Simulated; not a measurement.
System: linear Fe chain, abrupt collinear domain wall.

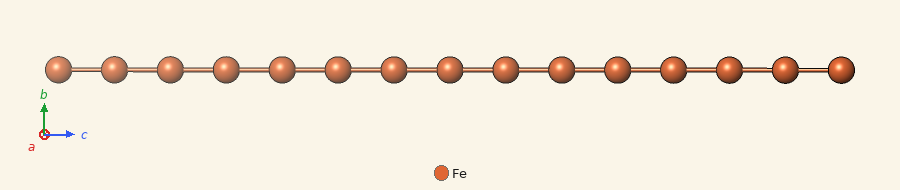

The structure (iron orange). Some periodic images of atoms are drawn too.

The cell holds 14 atoms: 14 Fe. Cell: a = 7.500 Å, b = 7.500 Å, c = 32.566 Å, α = 90.0°, β = 90.0°, γ = 90.0°. Vacuum lies along a and b. The structure's axis is c.

```xyz
14
Lattice="7.5000 0.0000 0.0000 0.0000 7.5000 0.0000 0.0000 0.0000 32.5656" Properties=species:S:1:pos:R:3
Fe    3.7500    3.7500    0.0000
Fe    3.7500    3.7500    2.3261
Fe    3.7500    3.7500    4.6522
Fe    3.7500    3.7500    6.9783
Fe    3.7500    3.7500    9.3045
Fe    3.7500    3.7500   11.6306
Fe    3.7500    3.7500   13.9567
Fe    3.7500    3.7500   16.2828
Fe    3.7500    3.7500   18.6089
Fe    3.7500    3.7500   20.9350
Fe    3.7500    3.7500   23.2612
Fe    3.7500    3.7500   25.5873
Fe    3.7500    3.7500   27.9134
Fe    3.7500    3.7500   30.2395
```

Level of theory: DFT RPBE, plane waves, PAW; transmission of a junction in a chain. Run with cutoff 420 eV, 1×1×4 k-mesh, Fermi-Dirac occupations, smearing width 0.05 eV, collinear spin, defect abrupt collinear domain wall, PAW set soft 2, starting moments on Fe, summing to -4.44089e-15 μB. The run is spin-polarised. The program calls the step of the lead's Hamiltonian too large.

In doubt: warnings of the run leave room for a lower electronic state, so energies may not be the lowest and differences between runs may mislead.

**Question.** What does the calculation give for the transmission against energy?

Each channel passes at most one electron wave, so a value between whole numbers means that at least one channel is partly reflected. At the Fermi level the transmission is 0.930 (spin up) and 0.933 (spin down).

Transmission against energy, zero at the Fermi level:

| energy (eV) | spin up | spin down |
| --- | --- | --- |
| -2.000 | 0.985 | 0.987 |
| -1.790 | 0.988 | 0.986 |
| -1.615 | 0.990 | 0.986 |
| -1.405 | 0.930 | 0.926 |
| -1.195 | 0.942 | 0.942 |
| -0.985 | 0.936 | 0.938 |
| -0.810 | 0.931 | 0.934 |
| -0.600 | 0.925 | 0.930 |
| -0.390 | 0.923 | 0.927 |
| -0.215 | 0.930 | 0.933 |
| -0.005 | 0.930 | 0.933 |
| 0.205 | 0.934 | 0.933 |
| 0.415 | 0.940 | 0.937 |
| 0.590 | 0.947 | 0.942 |
| 0.800 | 0.955 | 0.951 |
| 1.010 | 0.963 | 0.960 |
| 1.185 | 0.969 | 0.967 |
| 1.395 | 0.975 | 0.976 |
| 1.500 | 2.04 | 2.13 |
| 1.535 | 2.04 | 2.16 |
| 1.605 | 1.69 | 1.83 |
| 1.815 | 0.988 | 0.987 |

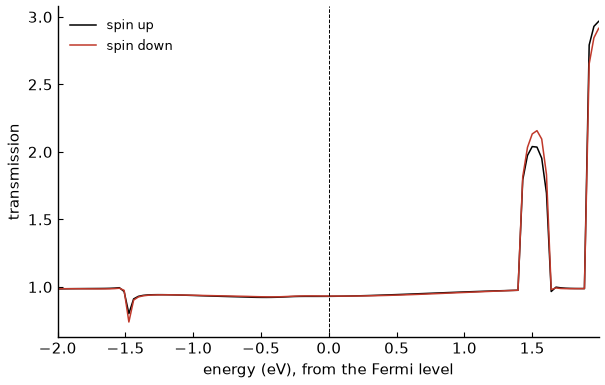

Transmission, plotted against energy.

Measured cost: 15 min on 4 threads of Arm Neoverse N1, shared host (SCF and transmission, RPBE, spin-polarised, Fe, 14 atoms, k-mesh 1×1×4, cutoff 420 eV).

[Logs are printed without paths, hosts, clocks, repeated set-up lines and the standing remarks that a program may print on its own settings, such as how far it seeks lower states.]

[Hosts, paths, dates, database ids (printed as entryN), source tags and the programs' standing remarks are cut or masked in the printed files.]
